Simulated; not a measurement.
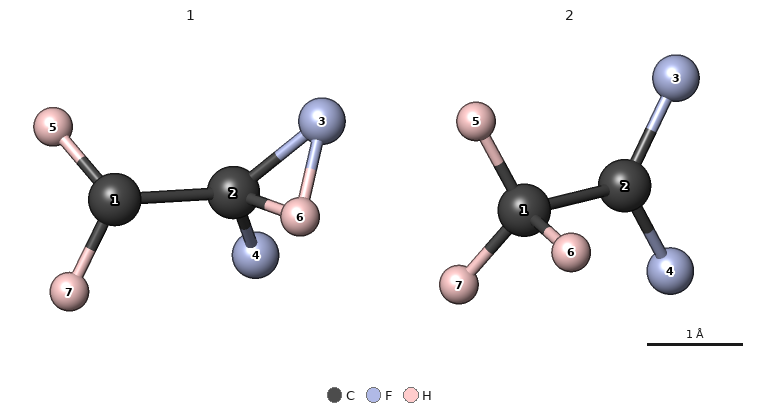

Two geometries of C₂H₃F₂ (charge +1), drawn at one scale. One is the start of a relaxation, the other its converged end. The picture is a ball-and-stick view, seen from a free direction.

Computed with RKS PBE-D4/def2-SVP. (force threshold 0.03 eV/Å; at most 250 steps)

**Which geometry has the lower energy?**

Structure 2 is the relaxed one. H6 moves most after the best rigid fit: 1.44 Å. Largest moves by element: H 1.44 Å, F 0.95 Å, C 0.35 Å. Among the contacts that change: F3–H6 1.109 → 2.929 Å, C2–H6 1.060 → 2.066 Å, C1–H6 1.960 → 1.125 Å, C1–H7 1.091 → 1.111 Å. New bonds form: C1–H6 (1.96 → 1.12 Å). Bonds break: C2–H6 (1.06 → 2.07 Å), F3–H6 (1.11 → 2.93 Å). Among the angles between lasting bonds that change: H5–C1–H7 107.4° → 114.1°, C2–C1–H5 105.4° → 111.6°. Among other motions, groups turn about C1–C2 by about 65°. The energy falls by 7.691 eV in 12 geometry steps. The largest force component goes from 13 to 0.026 eV/Å. Cost: 13 s on 2 threads of Arm Neoverse V1, with other jobs on the host.
